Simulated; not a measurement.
# Calculations on HfSiNH₇O₂Cl₂

## 1. Relaxation

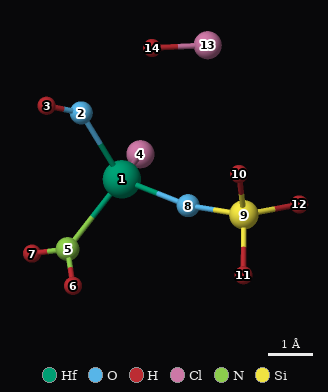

This is the input geometry for a relaxation of HfSiNH7O2Cl2. Style: ball-and-stick. Shown at a tilt.

The run was meant to prepare an end point of a later path (reaction) calculation, from a guessed geometry; whether the relaxed structure still is that end point isn't judged here.

Level of theory: RHF/def2-SVP.

Input
```yaml
crystal:
  periodic: [false, false, false]
  atoms:
    - { symbol: Hf, position_ang: [-0.050814, 0.081239, 0.093565] }
    - { symbol: O, position_ang: [0.366743, 0.368073, 2.057808] }
    - { symbol: H, position_ang: [0.147738, 0.964864, 2.756473] }
    - { symbol: Cl, position_ang: [1.976837, 0.087684, -1.214078] }
    - { symbol: "N", position_ang: [-1.169781, 1.643282, -0.559336] }
    - { symbol: H, position_ang: [-2.143883, 1.601968, -0.80473] }
    - { symbol: H, position_ang: [-0.833982, 2.573634, -0.742906] }
    - { symbol: O, position_ang: [-1.219625, -1.455589, -0.118392] }
    - { symbol: Si, position_ang: [-2.09314, -2.85253, -0.002199] }
    - { symbol: H, position_ang: [-2.227822, -3.241774, 1.419809] }
    - { symbol: H, position_ang: [-3.442917, -2.633277, -0.570795] }
    - { symbol: H, position_ang: [-1.424228, -3.936546, -0.751989] }
    - { symbol: Cl, position_ang: [1.650372, -2.674161, 1.926475] }
    - { symbol: H, position_ang: [1.370102, -1.536668, 2.543396] }
basis:
  gaussian: { orbitals: def2-SVP }
hamiltonian:
  xc: hf
relax:
  f_tol: 0.03
  max_steps: 50
```

Launched with:
```bash
dft run input.yaml --threads 4 --pin off --max-ram 5120MiB --backend cpu --events-out ev --progress --plain --runs-dir out
```

What does the optimiser find from here?

Answer. Cl13 moves most after the best rigid fit: 0.42 Å. Largest moves by element: Cl 0.42 Å, H 0.34 Å, O 0.16 Å, N 0.08 Å, Si 0.06 Å, Hf 0.05 Å. Near-neighbour distances that change, for instance: Hf1–O2 2.029 → 1.962 Å, Cl13–H14 1.324 → 1.279 Å, Hf1–N5 2.029 → 2.035 Å. Among the angles between lasting bonds that change: Hf1–O2–H3 139.3° → 149.2°, Hf1–O8–Si9 168.5° → 173.6°, Cl4–Hf1–O8 116.7° → 114.0°. After 9 accepted moves (10 points after the start) the energy has fallen by 2.15 kcal/mol. The largest force component goes from 1.2 to 0.021 eV/Å. The line search rejected the trial step at point 4 of the run, counted from 0. The run took 33 s on 4 threads of Arm Neoverse V1, with other jobs on the host, peak memory 0.52 GiB.

Step by step:

```
step  E − E(0), kcal/mol  largest force component, eV/Å      note
   0                0.00                         1.2019          
   1               -0.95                         1.1624          
   2               -1.39                         0.9190          
   3               -1.61                         0.7114          
   4               -1.10                         1.1223  rejected
   5               -1.97                         0.1789          
   6               -2.11                         0.0601          
   7               -2.13                         0.0662          
   8               -2.14                         0.0431          
   9               -2.15                         0.0388          
  10               -2.15                         0.0207
```

The structure at the end:

```xyz
14

Hf   -0.0895    0.1051    0.0831
O     0.4705    0.3856    1.9429
H     0.4876    0.9336    2.7085
Cl    1.8786    0.0016   -1.3095
N    -1.2373    1.6711   -0.5261
H    -2.2072    1.6147   -0.7863
H    -0.9332    2.6215   -0.6544
O    -1.2380   -1.4576   -0.0558
Si   -2.0978   -2.8675   -0.0580
H    -2.3339   -3.3165    1.3315
H    -3.4045   -2.6404   -0.7168
H    -1.3576   -3.9120   -0.7970
Cl    1.6393   -2.6879    2.3423
H     1.3285   -1.4612    2.5287
```

After the run, drawn alike:

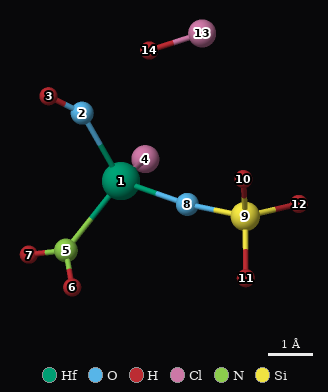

Limits of the set-up: the start holds two separate molecules, 2.2 Å apart at their closest, whose relative position is a soft coordinate and is computed without a dispersion correction; Hartree-Fock leaves out electron correlation.

## 2. Relaxation

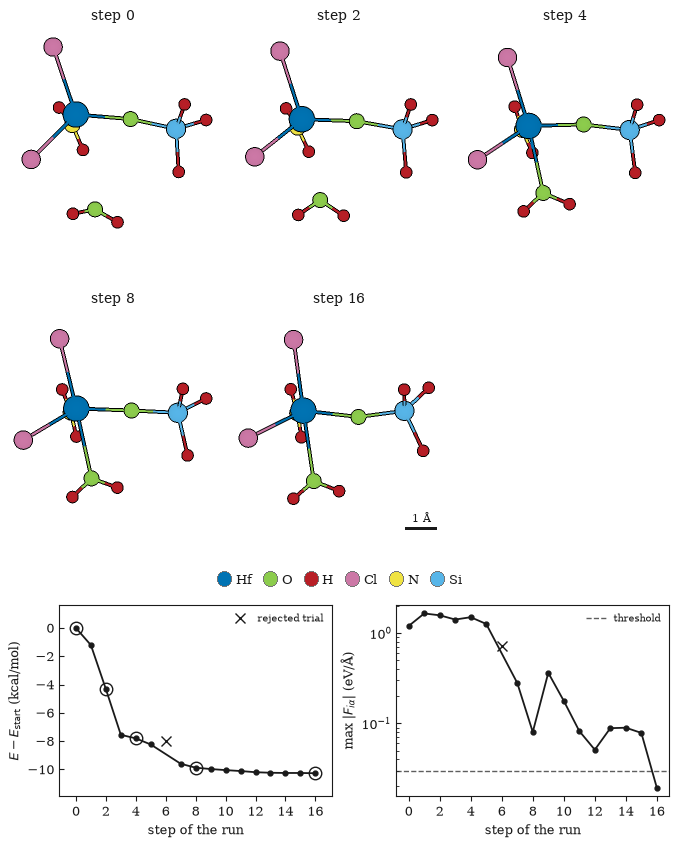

Frames of a relaxation of HfSiNH7O2Cl2, marked on the history of the run. The picture is a ball-and-stick view, seen at a tilt.

The run was meant to prepare an end point of a later path (reaction) calculation, from a guessed geometry; whether the relaxed structure still is that end point isn't judged here.

The calculation used RHF/def2-SVP.

Input
```yaml
crystal:
  periodic: [false, false, false]
  atoms:
    - { symbol: Hf, position_ang: [0.435692, -0.344071, -0.442967] }
    - { symbol: O, position_ang: [-0.63135, 0.045504, 2.612019] }
    - { symbol: H, position_ang: [-1.159556, -0.605807, 3.051113] }
    - { symbol: Cl, position_ang: [1.422887, -0.404934, -2.613007] }
    - { symbol: "N", position_ang: [-0.384136, 1.497244, -0.323623] }
    - { symbol: H, position_ang: [-0.972971, 1.792755, 0.438833] }
    - { symbol: H, position_ang: [-0.252976, 2.266994, -0.958964] }
    - { symbol: O, position_ang: [-0.907473, -1.736274, -0.294896] }
    - { symbol: Si, position_ang: [-2.032148, -2.900205, 0.028733] }
    - { symbol: H, position_ang: [-2.079581, -3.136731, 1.492948] }
    - { symbol: H, position_ang: [-3.366429, -2.45457, -0.426991] }
    - { symbol: H, position_ang: [-1.672276, -4.160611, -0.651207] }
    - { symbol: Cl, position_ang: [2.219759, -0.717813, 1.259962] }
    - { symbol: H, position_ang: [0.286157, -0.15128, 2.861148] }
basis:
  gaussian: { orbitals: def2-SVP }
hamiltonian:
  xc: hf
relax:
  f_tol: 0.03
  max_steps: 50
```

Run as
```bash
dft run input.yaml --threads 4 --pin off --max-ram 5120MiB --backend cpu --events-out ev --progress --plain --runs-dir out
```

Question: What happens along the run?

Answer: After 15 accepted moves (16 points after the start) the energy has fallen by 10.3 kcal/mol. Largest force component: 1.2 eV/Å at the start, 0.019 eV/Å at the end. The line search rejected the trial step at point 6 of the run, counted from 0. The largest move after the best rigid fit is that of H10, 0.65 Å. By element the largest moves are H 0.65 Å, Cl 0.58 Å, O 0.50 Å, Hf 0.44 Å, N 0.18 Å, Si 0.09 Å. Some distances before and after: Hf1–H3 3.850 → 2.933 Å, Hf1–O2 3.259 → 2.390 Å, Hf1–H14 3.313 → 2.952 Å, Hf1–Cl13 2.495 → 2.446 Å. New bonds form, among them: Hf1–O2 (3.26 → 2.39 Å). Among the angles between lasting bonds that change: Cl4–Hf1–O8 109.7° → 101.0°, O8–Hf1–Cl13 109.6° → 118.0°, Cl4–Hf1–Cl13 108.7° → 101.7°. From step 0 to 2: O2 moves most (0.32 Å), energy −4.31 kcal/mol. From step 2 to 4: H3 moves most (0.39 Å), energy −3.49 kcal/mol. From step 4 to 8: H atoms move most (0.16 Å), energy −2.07 kcal/mol. From step 8 to 16: H atoms move most (0.37 Å), energy −0.39 kcal/mol.

Limits of the set-up: the start holds two separate molecules, 2.6 Å apart at their closest, whose relative position is a soft coordinate and is computed without a dispersion correction; Hartree-Fock leaves out electron correlation.

## 3. Path

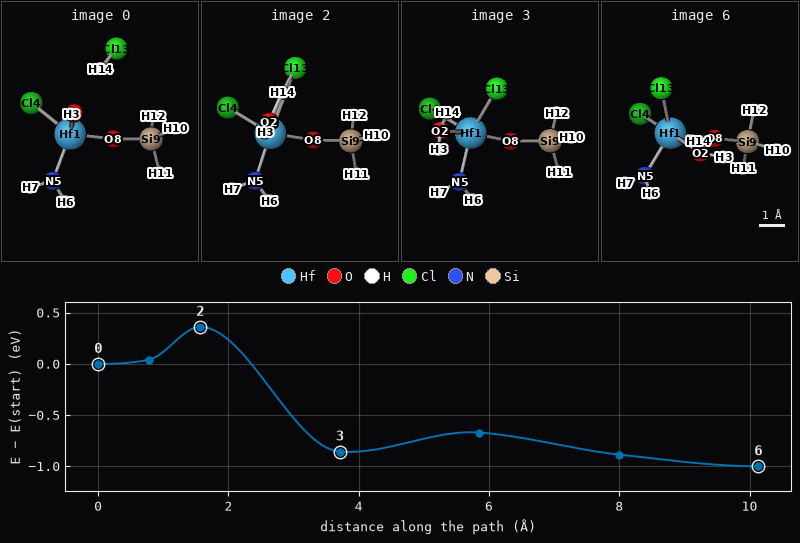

NEB run on HfSiNH₇O₂Cl₂. Images are numbered from 0 (start) to 6 (end). A ball-and-stick model, seen at a tilt.

Computed with RHF/def2-SVP. Set-up: 5 movable images; climbing image; force threshold 0.03 eV/Å; iteration limit 60; starting path through a guess of the saddle point.

### Describe the mechanism and the energy profile.

The path has more than one stage, and so few images may leave a stage unresolved. Breaking: Cl13–H14 (1.28 → 1.46 at the top → 2.84 Å). Forming: Hf1–Cl13 (3.99 → 2.98 at the top → 2.45 Å), O2–H14 (2.12 → 1.30 at the top → 0.95 Å). Forward barrier 0.36 eV, backward barrier 1.36 eV, with image 2 at the top; the reaction energy is −1.00 eV. The profile has 2 maxima (images 2, 4) with a dip at image 3 (−0.86 eV), so the process runs in steps. The band converged in 52 iterations. The largest component of the band force went from 24 to 0.028 eV/Å. The climbing image converged on the top of the path. Its vibrational analysis gives one imaginary mode (1135i cm⁻¹), as a transition state must have.

Limits of the set-up: Hartree-Fock leaves out electron correlation.
